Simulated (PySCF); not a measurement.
# NMR shielding calculation of C$_{10}$H$_{10}$O$_{2}$Se$_{2}$

C$_{10}$H$_{10}$O$_{2}$Se$_{2}$, SMILES COc1c[se]c(-c2cc(OC)c[se]2)c1, computed with GIAO PBE0/6-31G* NMR shielding, non-relativistic, gas phase (PySCF 2.14.0).

The geometry comes from this level: GFN2-xTB. Figures and captions count atoms from 1; the log counts them from 0 in places.

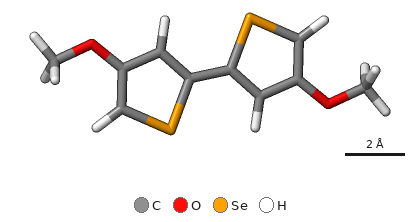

The structure (stick view, seen at a tilt). Bond lengths as drawn: C–C 1.37 to 1.43 Å, C–H 1.07 to 1.10 Å, C–O 1.36 to 1.41 Å and C–Se 1.86 to 1.88 Å.

## The input
```
{"job": {"xc": "PBE0", "basis": "6-31G*", "kind": "nmr", "pop": true}, "charge": 0, "multiplicity": 1}
C      2.982175    -0.363102    -0.476637
O      3.926161    -0.839507    -1.325633
C      5.270981    -0.667216    -0.951817
C      3.186261     0.275716     0.712467
Se     1.589450     0.753510     1.532291
C      0.712072    -0.026023     0.060735
C      1.615750    -0.527957    -0.830907
C     -0.712931    -0.054782    -0.047376
Se    -1.588712    -0.855608    -1.508391
C     -3.186082    -0.362618    -0.699173
C     -2.983364     0.295320     0.479721
O     -3.928618     0.790159     1.316708
C     -5.272442     0.617404     0.939527
C     -1.617354     0.461940     0.835028
H      5.863241    -1.103865    -1.754007
H      5.522335     0.393465    -0.847071
H      5.491681    -1.183774    -0.011772
H      4.123683     0.509109     1.180763
H      1.324385    -1.018588    -1.746580
H     -4.122702    -0.601997    -1.165978
H     -5.483996     1.109078    -0.015829
H     -5.530649    -0.443975     0.862555
H     -5.866407     1.080004     1.725689
H     -1.326653     0.966619     1.743245
```

The first line tells a small driver script what to run in PySCF; the rest is the geometry in Å.

Run on 1 CPU thread, shared host.

Command:
```bash
OMP_NUM_THREADS=1 python <driver script> task.json out
```

## What the program printed
```
coarse grid: 101544 points
cycle   1  E = -5338.6900726117  dE =  1.030e+00  |g| = 7.115e-01  |ddm| = 5.461e+00
cycle   2  E = -5338.6059030717  dE =  8.417e-02  |g| = 9.618e-01  |ddm| = 1.571e+00
cycle   3  E = -5338.7870285698  dE = -1.811e-01  |g| = 1.486e-01  |ddm| = 1.048e+00
cycle   4  E = -5338.7913362996  dE = -4.308e-03  |g| = 6.162e-02  |ddm| = 1.980e-01
cycle   5  E = -5338.7922357522  dE = -8.995e-04  |g| = 1.506e-02  |ddm| = 6.907e-02
cycle   6  E = -5338.7922784630  dE = -4.271e-05  |g| = 8.725e-03  |ddm| = 2.552e-02
cycle   7  E = -5338.7922992256  dE = -2.076e-05  |g| = 2.372e-03  |ddm| = 1.162e-02
cycle   8  E = -5338.7923005643  dE = -1.339e-06  |g| = 4.481e-04  |ddm| = 2.458e-03
final grid: 214368 points
cycle   9  E = -5338.7923801737  dE =  4.645e-08  |g| = 7.115e-04  |ddm| = 1.912e-03
cycle  10  E = -5338.7923798671  dE =  3.067e-07  |g| = 1.294e-03  |ddm| = 1.972e-03
cycle  11  E = -5338.7923802988  dE = -4.317e-07  |g| = 1.700e-04  |ddm| = 1.337e-03
cycle  12  E = -5338.7923803069  dE = -8.059e-09  |g| = 2.615e-05  |ddm| = 2.138e-04
cycle  13  E = -5338.7923803070  dE = -1.564e-10  |g| = 7.564e-06  |ddm| = 3.325e-05
```

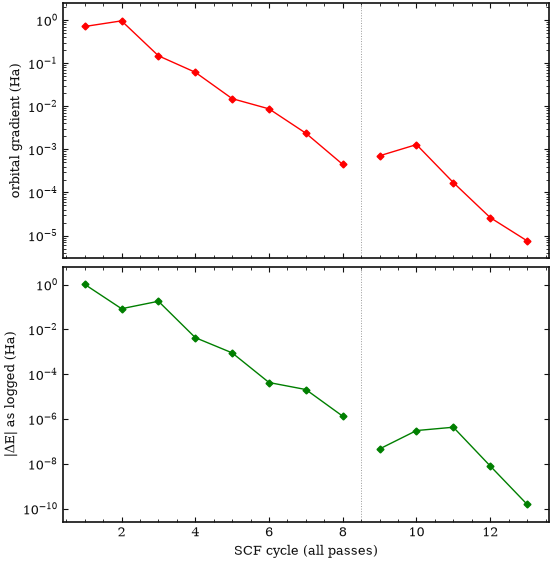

Convergence of the self-consistent field: orbital gradient and size of the energy change against the SCF cycle. The dotted line marks the change from a coarse to the final integration grid. The first 8 cycles use a coarse grid, the final grid takes over at cycle 9, and the field converges after 13 cycles in all.

```
converged SCF energy = -5338.7923803070

GIAO shielding tensors (ppm)
atom      isotropic    diamagn.    paramagn.     s11        s22        s33       span
  0 C       48.268     253.741    -205.473     -8.695     54.644     98.854    107.549
  1 O      245.520     390.385    -144.865    125.223    298.517    312.819    187.596
  2 C      142.300     239.630     -97.329    115.815    122.432    188.653     72.838
  3 C       97.273     264.930    -167.657     37.799     95.522    158.498    120.699
  4 Se    1482.943    3002.849   -1519.906   1171.526   1555.804   1721.500    549.974
  5 C       51.164     259.564    -208.400    -11.027     28.543    135.976    147.003
  6 C       82.224     263.323    -181.099     24.667     78.107    143.899    119.232
  7 C       51.132     259.504    -208.372    -11.029     28.514    135.911    146.940
  8 Se    1483.011    3002.813   -1519.802   1170.990   1556.255   1721.787    550.798
  9 C       97.292     264.899    -167.607     37.833     95.498    158.546    120.714
 10 C       48.260     253.680    -205.420     -8.670     54.646     98.805    107.475
 11 O      245.503     390.458    -144.956    125.172    298.506    312.830    187.657
 12 C      142.295     239.625     -97.330    115.816    122.428    188.641     72.825
 13 C       82.269     263.344    -181.074     24.697     78.095    144.015    119.318
 14 H       28.301      26.394       1.908     23.683     26.807     34.414     10.731
 15 H       28.652      25.911       2.741     25.195     26.492     34.270      9.075
 16 H       28.657      25.847       2.809     25.236     26.436     34.298      9.062
 17 H       26.739      29.874      -3.135     21.790     28.210     30.216      8.426
 18 H       25.755      34.605      -8.849     19.834     26.152     31.281     11.447
 19 H       26.740      29.846      -3.107     21.788     28.207     30.225      8.437
 20 H       28.658      25.921       2.737     25.216     26.479     34.278      9.063
 21 H       28.654      25.843       2.811     25.217     26.455     34.288      9.071
 22 H       28.303      26.404       1.899     23.686     26.808     34.415     10.730
 23 H       25.758      34.657      -8.899     19.848     26.159     31.266     11.419
```

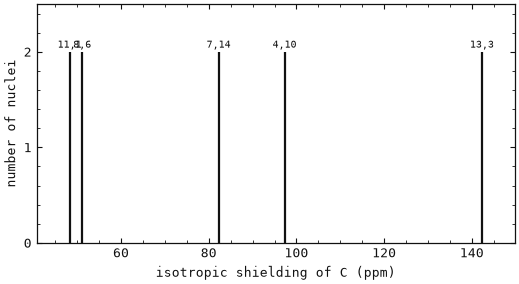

Isotropic shieldings of the carbon nuclei in this fixed geometry, labelled by atom number; shielding grows to the right, so chemical shift grows to the left. The least shielded is C11 (48.3 ppm), the most shielded C3 (142.3 ppm).

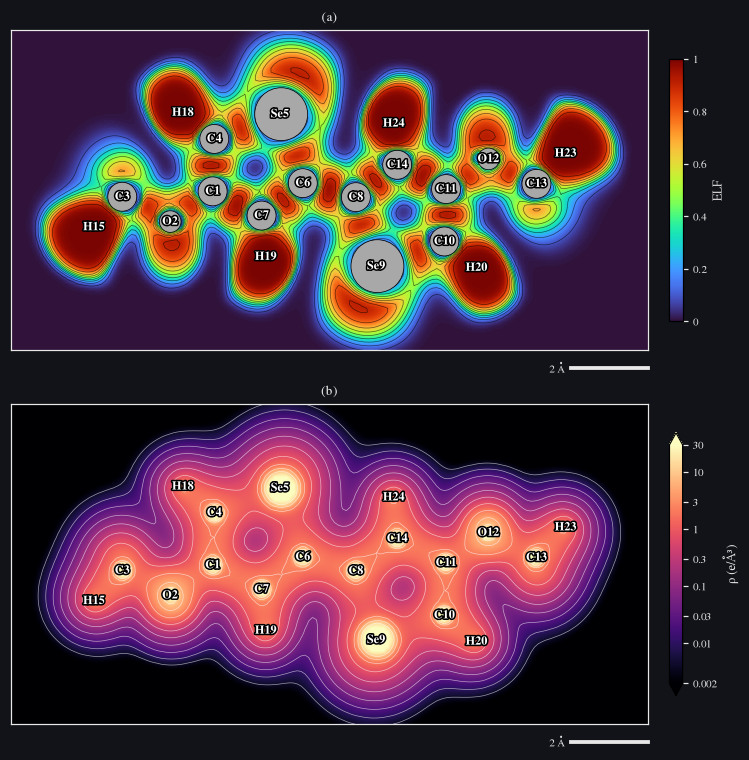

(a) ELF; (b) total electron density on the plane of atoms Se9, C8 and C14. Grey discs, where drawn, cover atomic cores. Atoms in the plane: C, O, Se and H. C–Se (1.86 Å): ρ at the midpoint is about 1.1 e/Å³; the ELF peaks at about 0.90 between the atoms, which marks localised, shared-pair bonding. C–H (1.07 Å): ρ at the midpoint is about 2 e/Å³; the ELF climbs to about 1 towards the hydrogen, as it does in any bond to H (a covalent bond by its length).

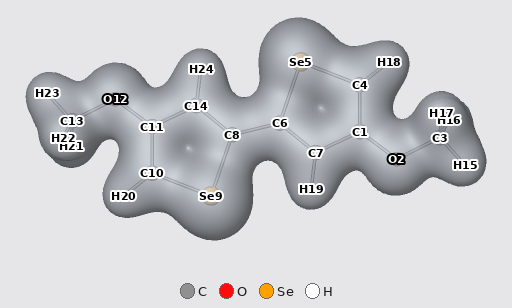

Isosurface of the total electron density at 0.2 e/Å³ (grey), seen face on. At this value the surface is in one piece. On the grid the lowest density along these lines, outside the cores, is 2 e/Å³ (C–O, 1.36 Å), 2.2 e/Å³ (C–C, 1.37 Å), 1.1 e/Å³ (C–Se, 1.86 Å) and 1.9 e/Å³ (C–H, 1.07 Å).

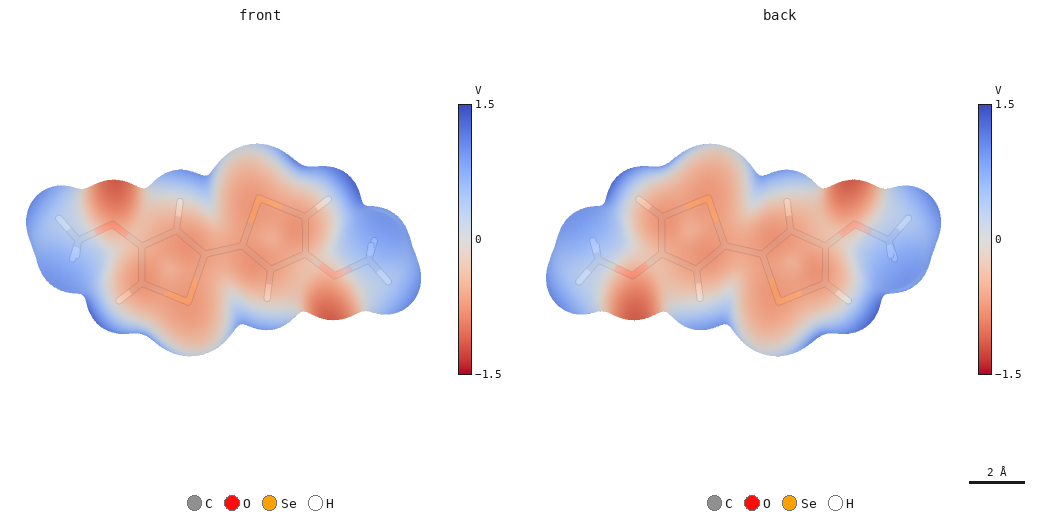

The electrostatic potential painted on the density surface at 0.002 e/bohr³, seen face on and from behind; red is negative and blue positive. Its dipole moment is zero.

## Results in brief

- outcome: converged
- total energy: −5338.792380 hartree
- HOMO: −5.45 eV
- LUMO: −1.19 eV
- dipole moment: 0.01 D
- isotropic shielding, C: 48.3 to 142.3 ppm
- isotropic shielding, O: 245.5 ppm
- isotropic shielding, Se: 1482.9 to 1483.0 ppm
- isotropic shielding, H: 25.8 to 28.7 ppm
- wall time: 96 s
- peak memory: 1.6 GiB

## Remarks

Spin–orbit coupling is left out, which matters for the heavy atoms.

Hardware: one thread of Arm Neoverse V2. The machine was shared with other jobs.
